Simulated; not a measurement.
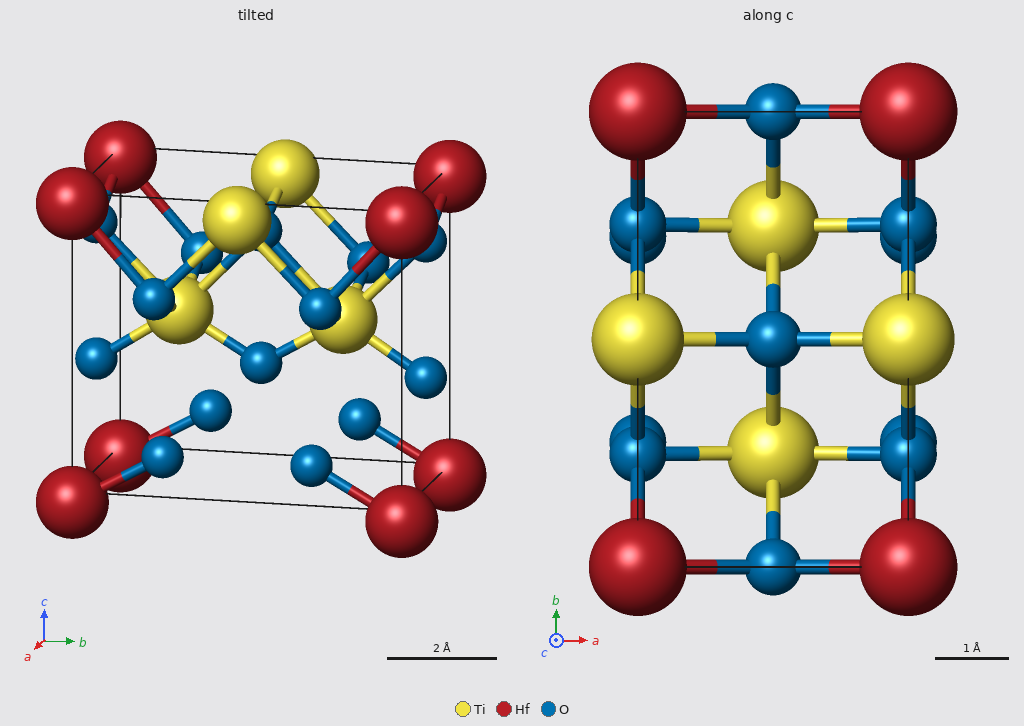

This ball-and-stick model is shown slightly off an axis and along the c axis. Atoms at the boundary of the conventional unit cell (the box) are drawn once for each face, edge or corner they touch.

HfTi3O8, space group Pmm2 (No. 25), a = 3.727 Å, b = 6.271 Å, c = 5.684 Å, α = 90.00°, β = 90.00°, γ = 90.00°. Its origin is a structure type filled with these elements by a generator (whether the compound takes this form wasn't checked). Earlier steps of the study, as a rule a relaxation of our own, may have changed the cell and positions, so they can lie some per cent off the listed ones. The program was used for an electronic-structure calculation on it.

This one geometry was computed with an electronic-structure code (DFT, plane waves, PAW) at five levels of theory: PBE, PBE with spin-orbit coupling, PBE0, r2SCAN and HSE06. It was relaxed beforehand with r2SCAN.

**Which level gives the highest pressure at this volume, and what does that say about its equilibrium volume?**

Highest: PBE (5.1 GPa) and PBE with spin-orbit coupling (5.1 GPa), which points to the largest equilibrium volume. Lowest, with the smallest volume: PBE0 (-1.8 GPa) and HSE06 (-1.7 GPa). Levels within 0.5 GPa of each other can't be told apart.

**How does the band gap change with the level of theory?**

PBE with spin-orbit coupling: a gap of 2.90 eV, indirect; PBE: a gap of 2.90 eV, indirect; r2SCAN: a gap of 3.28 eV, indirect; HSE06: a gap of 4.46 eV, indirect; PBE0: a gap of 5.21 eV, indirect.

**Collect the results in a table.**

| level | cutoff (eV) | k-mesh of the run's cell | gap (eV) | pressure (GPa) |
| --- | --- | --- | --- | --- |
| PBE | 420 | 8×4×4 | 2.90 | 5.1 |
| PBE with spin-orbit coupling | 420 | 8×4×4 | 2.90 | 5.1 |
| PBE0 | 420 | 4×2×4 | 5.21 | -1.8 |
| r2SCAN | 500 | 8×4×4 | 3.28 | 0.0 |
| HSE06 | 420 | 4×2×4 | 4.46 | -1.7 |

Gaps are taken on the k-mesh, the band path or extra points of each run.

Timing: 5 timed runs behind this (inputs of 12 atoms) took 5.7 to 68 s of wall time each (median 10 s), on one NVIDIA H100 GPU, with 2 threads of AMD EPYC 7R13 (Zen 3). Among them: r2SCAN single point, 5.7 s; PBE band structure, 7.5 s; PBE0 single point, 56 s; HSE06 single point, 68 s. Each time covers all that its run computed. The hosts were shared, and the program was a development build.
